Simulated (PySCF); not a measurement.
## Electronic structure of C₄H₁₂OSi₂ (SMILES C[SiH](C)[SiH2]CC=O) in real space

The calculation's input:

```
{"job": {"kind": "nmr", "xc": "PBE0", "basis": "pcSseg-1"}, "charge": 0, "multiplicity": 1}
C     -1.109958     1.816079    -0.086123
Si    -0.925576     0.057221    -0.787689
C     -2.626959    -0.802084    -0.714684
Si     0.598766    -1.198293     0.446121
C      2.390650    -0.752476    -0.142370
C      2.589327     0.660686     0.184196
O      2.188612     1.592358    -0.471646
H     -0.170997     2.354594    -0.168500
H     -1.865451     2.383991    -0.622543
H     -1.394405     1.801219     0.963367
H     -0.546043     0.143760    -2.212495
H     -2.583246    -1.806774    -1.123326
H     -3.370483    -0.251079    -1.282513
H     -2.990246    -0.881849     0.305901
H      0.559419    -2.660885     0.285978
H      0.607354    -0.992689     1.904483
H      2.417520    -0.906777    -1.218798
H      3.123321    -1.387720     0.345305
H      3.098592     0.839968     1.153243
```

Run with:

```sh
OMP_NUM_THREADS=1 python probes_run.py task.json out
```

Geometry: GFN2-xTB.

These are results of PBE0/pcSseg-1, SCF density, gas phase, non-relativistic in PySCF 2.14.0, not measurements.

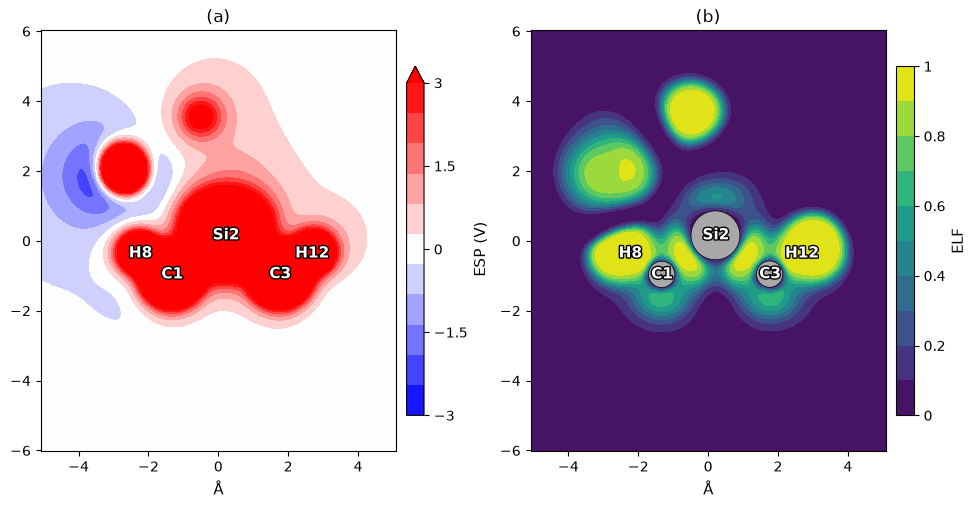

Figure 1. (a) molecular electrostatic potential; (b) ELF on the plane of atoms C1, Si2 and C3. Grey discs cover the atomic cores in the ELF map.

> What do the fields say about this system?

- Atoms in the plane: C, Si and H.
- C–Si (1.90 Å): the ELF peaks at about 0.95 between the atoms; localised, covalent bonding.
- C–H (1.09 Å): the ELF climbs to about 1 towards the hydrogen, as it does in any bond to H (a covalent bond by its length).
- The ELF also peaks beside O7, away from the bonds: lone-pair regions.
- In this plane, outside the dense part of the molecule, the potential is most negative (−2.0 V) near O7, which lies off the plane.

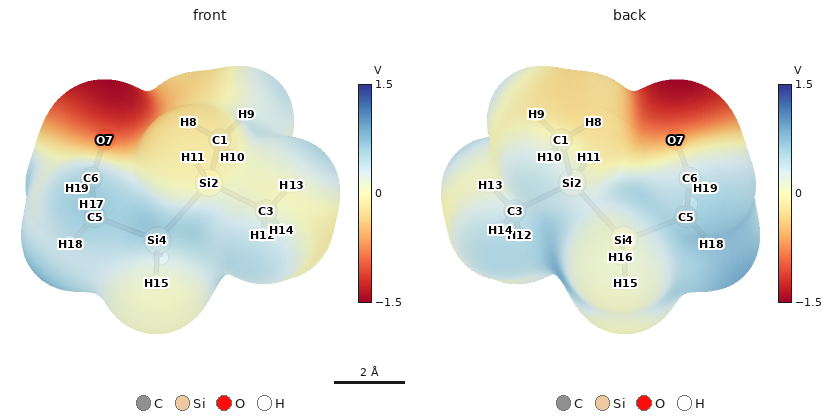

Figure 2. The electrostatic potential painted on the density surface at 0.001 e/bohr³, seen from the front and from behind; red is negative and blue positive.

> Describe the electrostatic potential map.

The most negative region (about −1.5 V, or −35 kcal/mol for a unit charge) lies over O7, the most positive (about +0.8 V, or +18 kcal/mol for a unit charge) over Si4 and H18. O7 is a likely acceptor of a hydrogen bond.

> What dipole moment does the calculation give?

Its dipole moment is 2.13 D.

The PBE0/pcSseg-1 NMR shielding run behind this (19 atoms in its input) took 74 s of wall time on one thread of Arm Neoverse N1, with a peak memory of 0.86 GiB. The host was shared with other jobs, which can slow a run.
